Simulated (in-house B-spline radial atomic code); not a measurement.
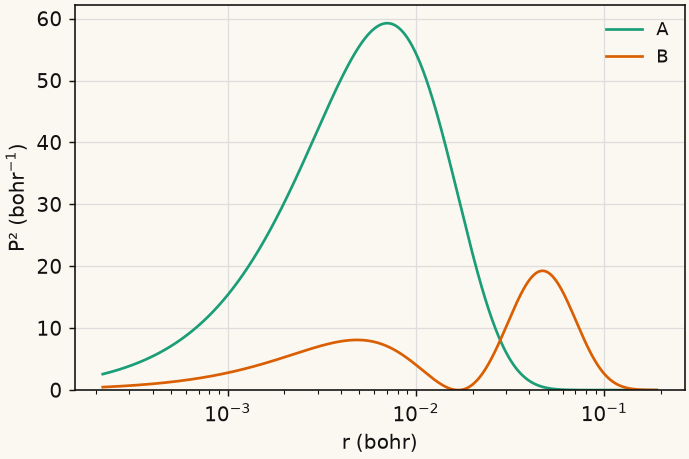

The uranium ion U⁸⁸⁺; electrons: [He] 2s2. Theory: scalar-relativistic (spin-free one-electron X2C) B97-1, spin-polarised, spherical fractional occupations, Fermi nucleus, basis-set limit (computed with an in-house B-spline radial code). Radial functions and radii carry no picture-change correction.

The plot shows the radial probability densities P² of 1s and 2s.

Which curve belongs to which orbital?

A is 1s; B is 2s. 1s: outer maximum at 0.00704 bohr, ⟨r⟩ = 0.0127 bohr, 0 nodes, eigenvalue −128.1 keV; 2s: outer maximum at 0.0470 bohr, ⟨r⟩ = 0.0542 bohr, 1 node, eigenvalue −32.30 keV.

The run behind this took 0.15 s of wall time on one thread (processor not recorded).
